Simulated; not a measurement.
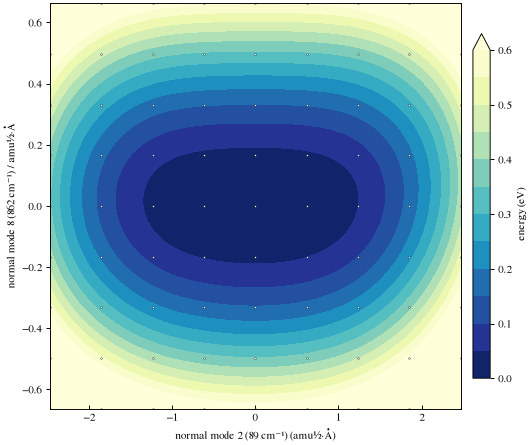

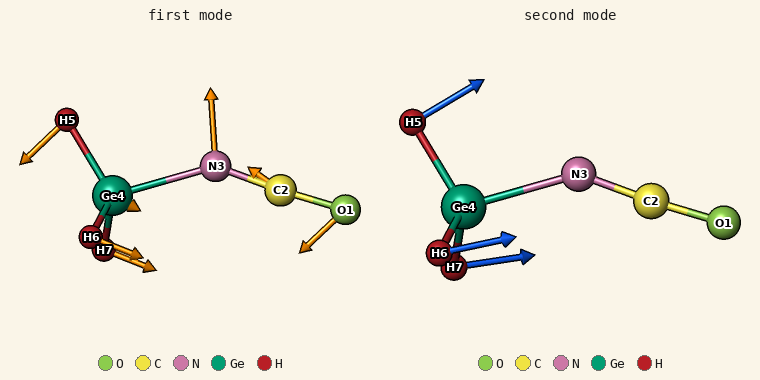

Energy landscape of CH3GeNO, SMILES O=C=[N][GeH3]. The first coordinate is: normal mode 2 (89 cm⁻¹); the second: normal mode 8 (862 cm⁻¹). Nothing is relaxed (straight displacements along the two mass-weighted modes). The grid has 9 × 9 points. Points are written as (first, second). Energies are in eV, from the lowest grid point. The calculation used RKS B3LYP-D4/def2-TZVP.

The picture shows filled contours, dots at the grid points, one colour for all values above the top of the scale. Between grid points the surface is interpolated. The second picture is the structure at the lowest point

### What does the map say about the system?

The lowest grid point is at (0.00 amu½·Å, 0.000 amu½·Å). It is the only kind of minimum in the scanned range. The highest grid point, (2.47 amu½·Å, −0.663 amu½·Å), lies 1.28 eV above the lowest.

The values on the grid:

```tsv
normal mode 8 (862 cm⁻¹) ↓, normal mode 2 (89 cm⁻¹) →	−2.47	−1.85	−1.23	−0.62	0.00	0.62	1.23	1.85	2.47
0.663	0.96	0.74	0.64	0.61	0.60	0.61	0.64	0.73	0.95
0.497	0.69	0.47	0.37	0.34	0.34	0.34	0.37	0.47	0.69
0.332	0.49	0.27	0.18	0.15	0.15	0.15	0.18	0.28	0.51
0.166	0.38	0.16	0.07	0.04	0.04	0.04	0.08	0.19	0.42
0.000	0.36	0.14	0.04	0.01	0.00	0.01	0.05	0.17	0.42
−0.166	0.42	0.19	0.08	0.05	0.04	0.05	0.10	0.24	0.51
−0.332	0.57	0.33	0.21	0.17	0.15	0.17	0.23	0.39	0.69
−0.497	0.82	0.56	0.43	0.37	0.35	0.37	0.45	0.62	0.94
−0.663	1.15	0.87	0.73	0.66	0.64	0.66	0.75	0.94	1.28
```

Each point was launched as `dft run input.yaml --threads 1 --pin off --max-ram 2560MiB --backend cpu --events-out ev --progress --plain --runs-dir out`. Time for the 81 points that were run: 13 min on 1 thread of Arm Neoverse V1, with other jobs on the host.
